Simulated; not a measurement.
## Run report: GaH₄SCl, molecular dynamics (part 1 of 4)

The run: molecular dynamics of GaH₄SCl. Method and program: RHF/def2-SVP.

It belongs to a series of runs on one base structure; here: dynamics from the highest image of the converged band.

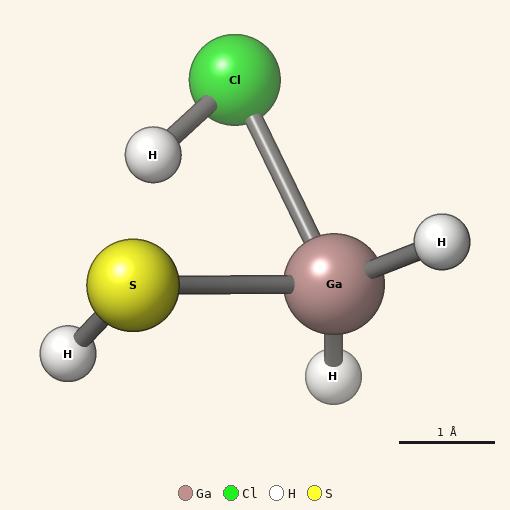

The input geometry (ball-and-stick view, seen at a tilt). Sticks mark near contacts.

**Key numbers**

```csv
quantity,value
outcome,finished
mean temperature over the second half,1572 K
trajectory,"200 steps, 100 fs"
ensemble,nve
temperature in the input,300.0 K
time step,0.5 fs
potential energy (last step),−75705.4275 eV
mean-field energy (last step),−75705.4275 eV
largest force (length of the vector) (last step),2.548 eV/Å
hardware,"1 thread of Arm Neoverse V1, 24 GiB of memory available, shared host"
wall time,6.1 min
peak memory,0.18 GiB
```

**Notes**

So short a trajectory is not equilibrated.

**Input**
```yaml
crystal:
  periodic: [false, false, false]
  atoms:
    - { symbol: Ga, position_ang: [0.089012, -0.301902, -0.148085] }
    - { symbol: Cl, position_ang: [-0.073116, -0.090228, 2.364905] }
    - { symbol: H, position_ang: [1.493272, 0.261462, -0.511795] }
    - { symbol: H, position_ang: [-1.331553, 0.020091, -0.698925] }
    - { symbol: S, position_ang: [0.269655, -2.60169, 0.548426] }
    - { symbol: H, position_ang: [-1.026523, -2.916058, 0.452865] }
    - { symbol: H, position_ang: [0.101154, -1.519275, 1.856807] }
basis:
  gaussian: { orbitals: def2-SVP }
hamiltonian:
  xc: hf
md:
  timestep: 0.5
  n_steps: 200
  ensemble: nve
  temperature: 300.0
  initial_velocities: maxwell_boltzmann
  seed: 2741
```

Run as:
```bash
dft run input.yaml --threads 1 --pin off --max-ram 2048MiB --backend cpu --events-out ev --progress --plain --runs-dir out
```

**Log**
```
Engine: dft, aarch64-unknown-linux-gnu
Functional definition: HF
  exchange = exact_x
  correlation = 0
897 factors; integrals over basis functions are off by at most 3.4e-4 eV
mean field evaluation 1: about -75703.8018 eV, gradient 1.6e1 eV
mean field evaluation 2: about -75703.8037 eV, gradient 1.6e1 eV
mean field evaluation 4: about -75704.7987 eV, gradient 2.2e0 eV
mean field evaluation 8: about -75704.8132 eV, gradient 8.0e-5 eV
mean field -75704.81323912 eV, -2782.1005719723 hartree, gradient 1.8e-5 eV, S^2 0.000000; 0 other end points of the search recorded, 0 dependent functions left out
the calculation of the forces begins
reference -75704.81323912 eV, -2782.1005719723 hartree; 34, 34 occupied and 54, 54 virtual orbitals, 897 factors
md step     0: t =     0.00 fs  T =   300.0 K  F+E_penalty+E_count = -75704.81323912 eV  E_kin = 0.193890 eV  conserved = -75704.61934912 eV  (28 SCF iters)
these checks for a lower state are left out or cut short: starts, cluster_reference, orbital_swaps, neighbouring_geometries, increment
897 factors; integrals over basis functions are off by at most 3.4e-4 eV
mean field evaluation 16: about -75704.8092 eV, gradient 6.4e-5 eV
mean field -75704.80922986 eV, -2782.1004246347 hartree, gradient 6.4e-5 eV, S^2 0.000000; 0 other end points of the search recorded, 0 dependent functions left out
the calculation of the forces begins
reference -75704.80922986 eV, -2782.1004246347 hartree; 34, 34 occupied and 54, 54 virtual orbitals, 897 factors
md step     1: t =     0.50 fs  T =   293.9 K  F+E_penalty+E_count = -75704.80922986 eV  E_kin = 0.189965 eV  conserved = -75704.61926493 eV  (25 SCF iters)
[... from here on the SCF iterations and repeated set-up lines of each step are left out, up to the last step ...]
md step     2: t =     1.00 fs  T =   277.8 K  F+E_penalty+E_count = -75704.79866097 eV  E_kin = 0.179554 eV  conserved = -75704.61910711 eV  (24 SCF iters)
md step     3: t =     1.50 fs  T =   255.3 K  F+E_penalty+E_count = -75704.78393183 eV  E_kin = 0.165011 eV  conserved = -75704.61892056 eV  (25 SCF iters)
md step     4: t =     2.00 fs  T =   230.9 K  F+E_penalty+E_count = -75704.76794419 eV  E_kin = 0.149199 eV  conserved = -75704.61874562 eV  (25 SCF iters)
md step     5: t =     2.50 fs  T =   208.6 K  F+E_penalty+E_count = -75704.75345595 eV  E_kin = 0.134844 eV  conserved = -75704.61861228 eV  (25 SCF iters)
md step     6: t =     3.00 fs  T =   191.9 K  F+E_penalty+E_count = -75704.74258762 eV  E_kin = 0.124048 eV  conserved = -75704.61853962 eV  (25 SCF iters)
md step     7: t =     3.50 fs  T =   182.5 K  F+E_penalty+E_count = -75704.73650385 eV  E_kin = 0.117967 eV  conserved = -75704.61853667 eV  (24 SCF iters)
md step     8: t =     4.00 fs  T =   180.5 K  F+E_penalty+E_count = -75704.73526336 eV  E_kin = 0.116661 eV  conserved = -75704.61860232 eV  (25 SCF iters)
md step     9: t =     4.50 fs  T =   184.3 K  F+E_penalty+E_count = -75704.73783542 eV  E_kin = 0.119110 eV  conserved = -75704.61872571 eV  (24 SCF iters)
md step    10: t =     5.00 fs  T =   190.9 K  F+E_penalty+E_count = -75704.74228848 eV  E_kin = 0.123404 eV  conserved = -75704.61888407 eV  (25 SCF iters)
md step    11: t =     5.50 fs  T =   196.7 K  F+E_penalty+E_count = -75704.74617042 eV  E_kin = 0.127128 eV  conserved = -75704.61904230 eV  (25 SCF iters)
md step    12: t =     6.00 fs  T =   197.9 K  F+E_penalty+E_count = -75704.74707789 eV  E_kin = 0.127922 eV  conserved = -75704.61915626 eV  (24 SCF iters)
md step    13: t =     6.50 fs  T =   192.1 K  F+E_penalty+E_count = -75704.74335302 eV  E_kin = 0.124171 eV  conserved = -75704.61918215 eV  (24 SCF iters)
md step    14: t =     7.00 fs  T =   178.9 K  F+E_penalty+E_count = -75704.73474573 eV  E_kin = 0.115651 eV  conserved = -75704.61909448 eV  (23 SCF iters)
md step    15: t =     7.50 fs  T =   160.7 K  F+E_penalty+E_count = -75704.72277284 eV  E_kin = 0.103868 eV  conserved = -75704.61890489 eV  (23 SCF iters)
md step    16: t =     8.00 fs  T =   142.1 K  F+E_penalty+E_count = -75704.71049586 eV  E_kin = 0.091825 eV  conserved = -75704.61867104 eV  (23 SCF iters)
md step    17: t =     8.50 fs  T =   128.6 K  F+E_penalty+E_count = -75704.70161358 eV  E_kin = 0.083135 eV  conserved = -75704.61847898 eV  (24 SCF iters)
md step    18: t =     9.00 fs  T =   124.9 K  F+E_penalty+E_count = -75704.69913941 eV  E_kin = 0.080735 eV  conserved = -75704.61840438 eV  (24 SCF iters)
md step    19: t =     9.50 fs  T =   132.7 K  F+E_penalty+E_count = -75704.70426316 eV  E_kin = 0.085793 eV  conserved = -75704.61846996 eV  (24 SCF iters)
md step    20: t =    10.00 fs  T =   150.7 K  F+E_penalty+E_count = -75704.71601020 eV  E_kin = 0.097376 eV  conserved = -75704.61863412 eV  (23 SCF iters)
md step    21: t =    10.50 fs  T =   174.9 K  F+E_penalty+E_count = -75704.73187104 eV  E_kin = 0.113055 eV  conserved = -75704.61881610 eV  (24 SCF iters)
md step    22: t =    11.00 fs  T =   201.3 K  F+E_penalty+E_count = -75704.74901698 eV  E_kin = 0.130073 eV  conserved = -75704.61894403 eV  (23 SCF iters)
md step    23: t =    11.50 fs  T =   226.6 K  F+E_penalty+E_count = -75704.76542418 eV  E_kin = 0.146438 eV  conserved = -75704.61898624 eV  (29 SCF iters)
md step    24: t =    12.00 fs  T =   249.8 K  F+E_penalty+E_count = -75704.78041022 eV  E_kin = 0.161455 eV  conserved = -75704.61895550 eV  (23 SCF iters)
md step    25: t =    12.50 fs  T =   271.7 K  F+E_penalty+E_count = -75704.79448419 eV  E_kin = 0.175588 eV  conserved = -75704.61889635 eV  (25 SCF iters)
md step    26: t =    13.00 fs  T =   293.8 K  F+E_penalty+E_count = -75704.80871875 eV  E_kin = 0.189860 eV  conserved = -75704.61885883 eV  (26 SCF iters)
md step    27: t =    13.50 fs  T =   317.4 K  F+E_penalty+E_count = -75704.82399858 eV  E_kin = 0.205118 eV  conserved = -75704.61888015 eV  (25 SCF iters)
md step    28: t =    14.00 fs  T =   342.7 K  F+E_penalty+E_count = -75704.84045148 eV  E_kin = 0.221483 eV  conserved = -75704.61896851 eV  (25 SCF iters)
md step    29: t =    14.50 fs  T =   368.6 K  F+E_penalty+E_count = -75704.85729794 eV  E_kin = 0.238201 eV  conserved = -75704.61909696 eV  (25 SCF iters)
md step    30: t =    15.00 fs  T =   393.0 K  F+E_penalty+E_count = -75704.87323103 eV  E_kin = 0.254027 eV  conserved = -75704.61920424 eV  (25 SCF iters)
md step    31: t =    15.50 fs  T =   414.8 K  F+E_penalty+E_count = -75704.88727587 eV  E_kin = 0.268057 eV  conserved = -75704.61921868 eV  (25 SCF iters)
md step    32: t =    16.00 fs  T =   434.3 K  F+E_penalty+E_count = -75704.89978377 eV  E_kin = 0.280684 eV  conserved = -75704.61909957 eV  (25 SCF iters)
md step    33: t =    16.50 fs  T =   455.0 K  F+E_penalty+E_count = -75704.91294348 eV  E_kin = 0.294059 eV  conserved = -75704.61888474 eV  (25 SCF iters)
md step    34: t =    17.00 fs  T =   481.9 K  F+E_penalty+E_count = -75704.93017133 eV  E_kin = 0.311476 eV  conserved = -75704.61869581 eV  (25 SCF iters)
md step    35: t =    17.50 fs  T =   519.3 K  F+E_penalty+E_count = -75704.95433202 eV  E_kin = 0.335655 eV  conserved = -75704.61867668 eV  (25 SCF iters)
md step    36: t =    18.00 fs  T =   567.6 K  F+E_penalty+E_count = -75704.98571547 eV  E_kin = 0.366828 eV  conserved = -75704.61888723 eV  (25 SCF iters)
md step    37: t =    18.50 fs  T =   622.0 K  F+E_penalty+E_count = -75705.02124979 eV  E_kin = 0.402005 eV  conserved = -75704.61924517 eV  (25 SCF iters)
md step    38: t =    19.00 fs  T =   674.8 K  F+E_penalty+E_count = -75705.05572821 eV  E_kin = 0.436148 eV  conserved = -75704.61957996 eV  (25 SCF iters)
md step    39: t =    19.50 fs  T =   718.8 K  F+E_penalty+E_count = -75705.08428160 eV  E_kin = 0.464529 eV  conserved = -75704.61975281 eV  (25 SCF iters)
md step    40: t =    20.00 fs  T =   749.9 K  F+E_penalty+E_count = -75705.10439602 eV  E_kin = 0.484657 eV  conserved = -75704.61973916 eV  (25 SCF iters)
md step    41: t =    20.50 fs  T =   768.5 K  F+E_penalty+E_count = -75705.11629791 eV  E_kin = 0.496684 eV  conserved = -75704.61961372 eV  (25 SCF iters)
md step    42: t =    21.00 fs  T =   777.4 K  F+E_penalty+E_count = -75705.12189208 eV  E_kin = 0.502419 eV  conserved = -75704.61947349 eV  (25 SCF iters)
md step    43: t =    21.50 fs  T =   779.8 K  F+E_penalty+E_count = -75705.12338618 eV  E_kin = 0.503986 eV  conserved = -75704.61940049 eV  (25 SCF iters)
md step    44: t =    22.00 fs  T =   778.4 K  F+E_penalty+E_count = -75705.12239922 eV  E_kin = 0.503077 eV  conserved = -75704.61932197 eV  (25 SCF iters)
md step    45: t =    22.50 fs  T =   775.2 K  F+E_penalty+E_count = -75705.12025127 eV  E_kin = 0.501018 eV  conserved = -75704.61923376 eV  (25 SCF iters)
md step    46: t =    23.00 fs  T =   772.4 K  F+E_penalty+E_count = -75705.11834697 eV  E_kin = 0.499233 eV  conserved = -75704.61911347 eV  (25 SCF iters)
md step    47: t =    23.50 fs  T =   773.0 K  F+E_penalty+E_count = -75705.11853461 eV  E_kin = 0.499563 eV  conserved = -75704.61897168 eV  (29 SCF iters)
md step    48: t =    24.00 fs  T =   780.0 K  F+E_penalty+E_count = -75705.12294978 eV  E_kin = 0.504101 eV  conserved = -75704.61884833 eV  (26 SCF iters)
md step    49: t =    24.50 fs  T =   796.3 K  F+E_penalty+E_count = -75705.13341870 eV  E_kin = 0.514623 eV  conserved = -75704.61879541 eV  (25 SCF iters)
md step    50: t =    25.00 fs  T =   822.9 K  F+E_penalty+E_count = -75705.15067028 eV  E_kin = 0.531811 eV  conserved = -75704.61885892 eV  (25 SCF iters)
md step    51: t =    25.50 fs  T =   858.1 K  F+E_penalty+E_count = -75705.17364258 eV  E_kin = 0.554580 eV  conserved = -75704.61906240 eV  (25 SCF iters)
md step    52: t =    26.00 fs  T =   897.0 K  F+E_penalty+E_count = -75705.19914721 eV  E_kin = 0.579755 eV  conserved = -75704.61939221 eV  (25 SCF iters)
md step    53: t =    26.50 fs  T =   932.0 K  F+E_penalty+E_count = -75705.22213030 eV  E_kin = 0.602347 eV  conserved = -75704.61978315 eV  (25 SCF iters)
md step    54: t =    27.00 fs  T =   954.1 K  F+E_penalty+E_count = -75705.23673560 eV  E_kin = 0.616620 eV  conserved = -75704.62011610 eV  (25 SCF iters)
md step    55: t =    27.50 fs  T =   956.2 K  F+E_penalty+E_count = -75705.23819021 eV  E_kin = 0.617960 eV  conserved = -75704.62023044 eV  (25 SCF iters)
md step    56: t =    28.00 fs  T =   936.3 K  F+E_penalty+E_count = -75705.22515741 eV  E_kin = 0.605151 eV  conserved = -75704.62000677 eV  (25 SCF iters)
md step    57: t =    28.50 fs  T =   900.5 K  F+E_penalty+E_count = -75705.20144550 eV  E_kin = 0.581984 eV  conserved = -75704.61946138 eV  (25 SCF iters)
md step    58: t =    29.00 fs  T =   861.5 K  F+E_penalty+E_count = -75705.17560684 eV  E_kin = 0.556795 eV  conserved = -75704.61881149 eV  (25 SCF iters)
md step    59: t =    29.50 fs  T =   834.3 K  F+E_penalty+E_count = -75705.15761207 eV  E_kin = 0.539220 eV  conserved = -75704.61839181 eV  (25 SCF iters)
md step    60: t =    30.00 fs  T =   828.6 K  F+E_penalty+E_count = -75705.15392009 eV  E_kin = 0.535494 eV  conserved = -75704.61842650 eV  (25 SCF iters)
md step    61: t =    30.50 fs  T =   843.8 K  F+E_penalty+E_count = -75705.16420686 eV  E_kin = 0.545356 eV  conserved = -75704.61885066 eV  (25 SCF iters)
md step    62: t =    31.00 fs  T =   870.9 K  F+E_penalty+E_count = -75705.18225005 eV  E_kin = 0.562877 eV  conserved = -75704.61937316 eV  (25 SCF iters)
md step    63: t =    31.50 fs  T =   898.0 K  F+E_penalty+E_count = -75705.20010034 eV  E_kin = 0.580382 eV  conserved = -75704.61971791 eV  (25 SCF iters)
md step    64: t =    32.00 fs  T =   916.6 K  F+E_penalty+E_count = -75705.21217285 eV  E_kin = 0.592377 eV  conserved = -75704.61979556 eV  (25 SCF iters)
md step    65: t =    32.50 fs  T =   923.8 K  F+E_penalty+E_count = -75705.21674870 eV  E_kin = 0.597066 eV  conserved = -75704.61968291 eV  (25 SCF iters)
md step    66: t =    33.00 fs  T =   921.5 K  F+E_penalty+E_count = -75705.21504095 eV  E_kin = 0.595543 eV  conserved = -75704.61949791 eV  (25 SCF iters)
md step    67: t =    33.50 fs  T =   913.3 K  F+E_penalty+E_count = -75705.20954603 eV  E_kin = 0.590239 eV  conserved = -75704.61930694 eV  (25 SCF iters)
md step    68: t =    34.00 fs  T =   903.5 K  F+E_penalty+E_count = -75705.20302884 eV  E_kin = 0.583910 eV  conserved = -75704.61911889 eV  (25 SCF iters)
md step    69: t =    34.50 fs  T =   896.5 K  F+E_penalty+E_count = -75705.19831218 eV  E_kin = 0.579387 eV  conserved = -75704.61892498 eV  (25 SCF iters)
md step    70: t =    35.00 fs  T =   896.8 K  F+E_penalty+E_count = -75705.19833795 eV  E_kin = 0.579604 eV  conserved = -75704.61873380 eV  (25 SCF iters)
md step    71: t =    35.50 fs  T =   908.9 K  F+E_penalty+E_count = -75705.20599562 eV  E_kin = 0.587416 eV  conserved = -75704.61857937 eV  (28 SCF iters)
md step    72: t =    36.00 fs  T =   936.2 K  F+E_penalty+E_count = -75705.22358586 eV  E_kin = 0.605076 eV  conserved = -75704.61850999 eV  (25 SCF iters)
md step    73: t =    36.50 fs  T =   980.2 K  F+E_penalty+E_count = -75705.25208379 eV  E_kin = 0.633514 eV  conserved = -75704.61856967 eV  (25 SCF iters)
md step    74: t =    37.00 fs  T =  1039.3 K  F+E_penalty+E_count = -75705.29047748 eV  E_kin = 0.671696 eV  conserved = -75704.61878190 eV  (25 SCF iters)
md step    75: t =    37.50 fs  T =  1108.3 K  F+E_penalty+E_count = -75705.33544731 eV  E_kin = 0.716313 eV  conserved = -75704.61913439 eV  (25 SCF iters)
md step    76: t =    38.00 fs  T =  1179.1 K  F+E_penalty+E_count = -75705.38162627 eV  E_kin = 0.762062 eV  conserved = -75704.61956449 eV  (26 SCF iters)
md step    77: t =    38.50 fs  T =  1242.0 K  F+E_penalty+E_count = -75705.42264191 eV  E_kin = 0.802688 eV  conserved = -75704.61995421 eV  (25 SCF iters)
md step    78: t =    39.00 fs  T =  1288.6 K  F+E_penalty+E_count = -75705.45298365 eV  E_kin = 0.832836 eV  conserved = -75704.62014764 eV  (25 SCF iters)
md step    79: t =    39.50 fs  T =  1315.7 K  F+E_penalty+E_count = -75705.47034928 eV  E_kin = 0.850334 eV  conserved = -75704.62001531 eV  (23 SCF iters)
md step    80: t =    40.00 fs  T =  1327.4 K  F+E_penalty+E_count = -75705.47746674 eV  E_kin = 0.857912 eV  conserved = -75704.61955495 eV  (24 SCF iters)
md step    81: t =    40.50 fs  T =  1335.2 K  F+E_penalty+E_count = -75705.48191706 eV  E_kin = 0.862955 eV  conserved = -75704.61896194 eV  (24 SCF iters)
md step    82: t =    41.00 fs  T =  1353.1 K  F+E_penalty+E_count = -75705.49304836 eV  E_kin = 0.874485 eV  conserved = -75704.61856330 eV  (24 SCF iters)
md step    83: t =    41.50 fs  T =  1390.2 K  F+E_penalty+E_count = -75705.51708872 eV  E_kin = 0.898490 eV  conserved = -75704.61859865 eV  (23 SCF iters)
md step    84: t =    42.00 fs  T =  1446.1 K  F+E_penalty+E_count = -75705.55363387 eV  E_kin = 0.934607 eV  conserved = -75704.61902707 eV  (23 SCF iters)
md step    85: t =    42.50 fs  T =  1511.1 K  F+E_penalty+E_count = -75705.59621895 eV  E_kin = 0.976652 eV  conserved = -75704.61956681 eV  (24 SCF iters)
md step    86: t =    43.00 fs  T =  1572.8 K  F+E_penalty+E_count = -75705.63641195 eV  E_kin = 1.016480 eV  conserved = -75704.61993160 eV  (23 SCF iters)
md step    87: t =    43.50 fs  T =  1621.7 K  F+E_penalty+E_count = -75705.66809897 eV  E_kin = 1.048079 eV  conserved = -75704.62002019 eV  (23 SCF iters)
md step    88: t =    44.00 fs  T =  1654.5 K  F+E_penalty+E_count = -75705.68919193 eV  E_kin = 1.069281 eV  conserved = -75704.61991117 eV  (24 SCF iters)
md step    89: t =    44.50 fs  T =  1672.5 K  F+E_penalty+E_count = -75705.70069320 eV  E_kin = 1.080960 eV  conserved = -75704.61973316 eV  (23 SCF iters)
md step    90: t =    45.00 fs  T =  1679.3 K  F+E_penalty+E_count = -75705.70488615 eV  E_kin = 1.085324 eV  conserved = -75704.61956216 eV  (23 SCF iters)
md step    91: t =    45.50 fs  T =  1678.4 K  F+E_penalty+E_count = -75705.70418159 eV  E_kin = 1.084778 eV  conserved = -75704.61940395 eV  (24 SCF iters)
md step    92: t =    46.00 fs  T =  1673.7 K  F+E_penalty+E_count = -75705.70093278 eV  E_kin = 1.081694 eV  conserved = -75704.61923849 eV  (23 SCF iters)
md step    93: t =    46.50 fs  T =  1668.9 K  F+E_penalty+E_count = -75705.69765486 eV  E_kin = 1.078594 eV  conserved = -75704.61906097 eV  (24 SCF iters)
md step    94: t =    47.00 fs  T =  1668.2 K  F+E_penalty+E_count = -75705.69704732 eV  E_kin = 1.078152 eV  conserved = -75704.61889570 eV  (23 SCF iters)
md step    95: t =    47.50 fs  T =  1675.4 K  F+E_penalty+E_count = -75705.70160020 eV  E_kin = 1.082813 eV  conserved = -75704.61878716 eV  (28 SCF iters)
md step    96: t =    48.00 fs  T =  1692.9 K  F+E_penalty+E_count = -75705.71291212 eV  E_kin = 1.094131 eV  conserved = -75704.61878076 eV  (23 SCF iters)
md step    97: t =    48.50 fs  T =  1720.7 K  F+E_penalty+E_count = -75705.73099514 eV  E_kin = 1.112089 eV  conserved = -75704.61890654 eV  (24 SCF iters)
md step    98: t =    49.00 fs  T =  1755.6 K  F+E_penalty+E_count = -75705.75382990 eV  E_kin = 1.134664 eV  conserved = -75704.61916557 eV  (24 SCF iters)
md step    99: t =    49.50 fs  T =  1791.6 K  F+E_penalty+E_count = -75705.77739643 eV  E_kin = 1.157880 eV  conserved = -75704.61951631 eV  (23 SCF iters)
md step   100: t =    50.00 fs  T =  1820.4 K  F+E_penalty+E_count = -75705.79637349 eV  E_kin = 1.176506 eV  conserved = -75704.61986728 eV  (23 SCF iters)
md step   101: t =    50.50 fs  T =  1834.3 K  F+E_penalty+E_count = -75705.80559445 eV  E_kin = 1.185509 eV  conserved = -75704.62008574 eV  (23 SCF iters)
md step   102: t =    51.00 fs  T =  1828.9 K  F+E_penalty+E_count = -75705.80207226 eV  E_kin = 1.182030 eV  conserved = -75704.62004190 eV  (23 SCF iters)
md step   103: t =    51.50 fs  T =  1806.0 K  F+E_penalty+E_count = -75705.78685901 eV  E_kin = 1.167194 eV  conserved = -75704.61966472 eV  (23 SCF iters)
md step   104: t =    52.00 fs  T =  1774.0 K  F+E_penalty+E_count = -75705.76567744 eV  E_kin = 1.146551 eV  conserved = -75704.61912623 eV  (23 SCF iters)
```
